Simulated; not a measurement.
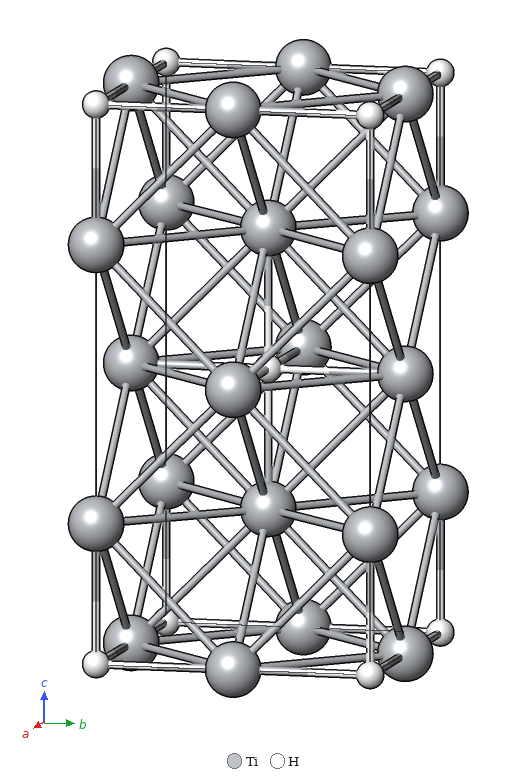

The figure gives a ball-and-stick picture of the atoms, viewed slightly off an axis. Lines trace the edges of the conventional unit cell.

Ti4H, space group I4/mmm (No. 139), a = 4.138 Å, b = 4.138 Å, c = 8.286 Å, α = 90.00°, β = 90.00°, γ = 90.00°. The starting point was a structure type filled with these elements by a generator (whether the compound takes this form wasn't checked). Earlier steps of the study may have refined or changed the cell and positions. An electronic-structure calculation with the program was run on it.

This one geometry was computed with an electronic-structure code (DFT, plane waves, PAW) at three levels of theory: LDA, r2SCAN and PBE.

Which level gives the highest pressure at this volume, and what does that say about its equilibrium volume?

Highest: PBE (0.0 GPa), which points to the largest equilibrium volume. Lowest, with the smallest volume: LDA (-8.6 GPa). Levels within 0.5 GPa of each other can't be told apart.

How does the band gap change with the level of theory?

All levels give a metal.

Collect the results in a table.

| level | cutoff (eV) | k-mesh of the run's cell | gap (eV) | pressure (GPa) |
| --- | --- | --- | --- | --- |
| LDA | 420 | 12×12×12 | metal | -8.6 |
| r2SCAN | 500 | 12×12×12 | metal | -0.6 |
| PBE | 420 | 12×12×12 | metal | 0.0 |

Gaps are taken on the k-mesh, the band path or extra points of each run.

Wall time of the runs with 5 atoms in the input: LDA single point, 90 s; PBE single point, 2 min; r2SCAN single point, 2.8 min. They ran on one thread of Intel Xeon at 2.7 GHz. Launch command: `dft run input.yaml --threads 1 --pin off --max-ram 2560MiB --backend cpu --events-out ev --progress --plain --runs-dir out`. This isn't a like-for-like benchmark. The hosts were shared with other jobs. The program was a development build.
